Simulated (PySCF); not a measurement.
# C2H9AlOSi ((Me)2Al-O-SiH3): what the fields show

Input

```
{"job": {"kind": "uv", "xc": "CAM-B3LYP", "basis": "def2-SVPD", "ip": true, "nstates": 15}, "charge": 0, "multiplicity": 1}
Al     0.234003    -0.562451     0.040094
C     -0.987062    -1.812678     0.905318
C      1.982069    -1.013331    -0.693755
O     -0.276829     1.065264    -0.092404
Si    -0.908635     2.577247    -0.180404
H     -0.647382    -2.858584     0.844082
H     -1.100170    -1.563175     1.974657
H     -1.996850    -1.756439     0.465627
H      1.902283    -1.172855    -1.783485
H      2.398419    -1.938167    -0.263727
H      2.713710    -0.202547    -0.547957
H     -2.387283     2.526144    -0.407827
H     -0.654539     3.324819     1.090729
H     -0.291164     3.342942    -1.307737
```

Launched as:

```sh
OMP_NUM_THREADS=1 python probes_run.py task.json out
```

Geometry: PBE0-D3(BJ)/def2-SVP.

The calculation used CAM-B3LYP/def2-SVPD, SCF density, gas phase in PySCF.

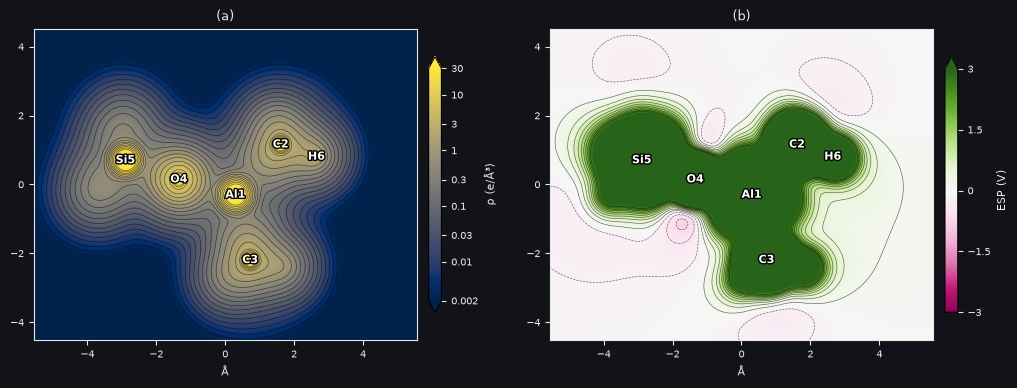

Figure 1. (a) electron density; (b) electrostatic potential on the plane of atoms C2, Al1 and O4.

Describe what can be read from this map.

Answer.
- Atoms in the plane: Al, C, O, Si and H.
- Si–O (1.64 Å): the density is about 1.1 e/Å³ at the midpoint.
- Al–O (1.71 Å): ρ at the midpoint is about 0.78 e/Å³.
- C–Al (1.95 Å): ρ is about 0.74 e/Å³ halfway.
- C–H (1.10 Å): ρ at the midpoint is about 1.8 e/Å³.
- In this plane, outside the dense part of the molecule, the potential is most negative (−0.8 V) near O4.

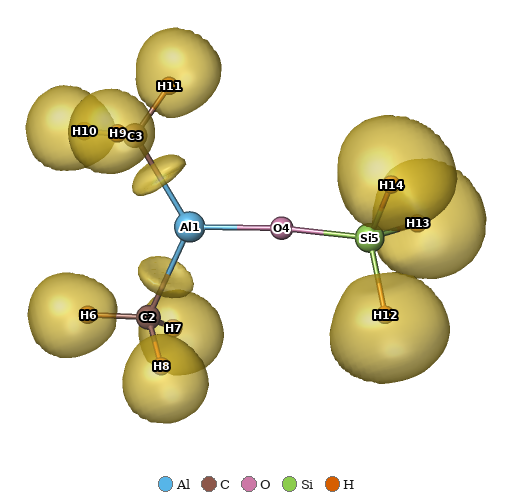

Figure 2. Isosurface of the electron localisation function at 0.9 (yellow), seen at a tilt. Only the valence region is drawn (cores and ρ < 0.01 e/Å³ removed).

Identify the bonds, lone pairs and shells in this picture.

Answer. The ELF exceeds this value in two regions between bonded Al–C atoms (shared pairs) and nine regions around hydrogen nuclei. Along the contacts the grid gives the following. Si–O (1.64 Å): the ELF peaks at about 0.85 between the atoms: a polar covalent bond. Al–O (1.71 Å): the ELF peaks at about 0.85 in the valence shell of O, 0.6 Å from its nucleus, and is about 0.35 at the midpoint.

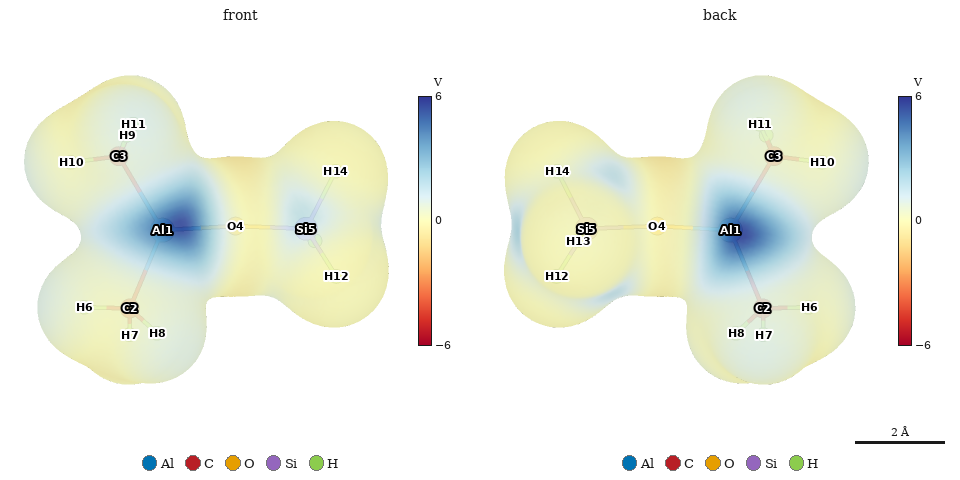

Figure 3. The electrostatic potential painted on the density surface at 0.004 e/bohr³, seen from the front and from behind; red is negative and blue positive.

Describe the electrostatic potential map.

Answer. The most negative region (about −0.6 V) lies over O4, the most positive (about +5.4 V) over Al1.

Time and hardware: the TDDFT CAM-B3LYP/def2-SVPD run behind this (14 atoms in its input) needed 4.7 min of wall time on one thread of Intel Xeon at 2.5 GHz, with a peak memory of 1 GiB. The host was shared with other jobs, which can slow a run.
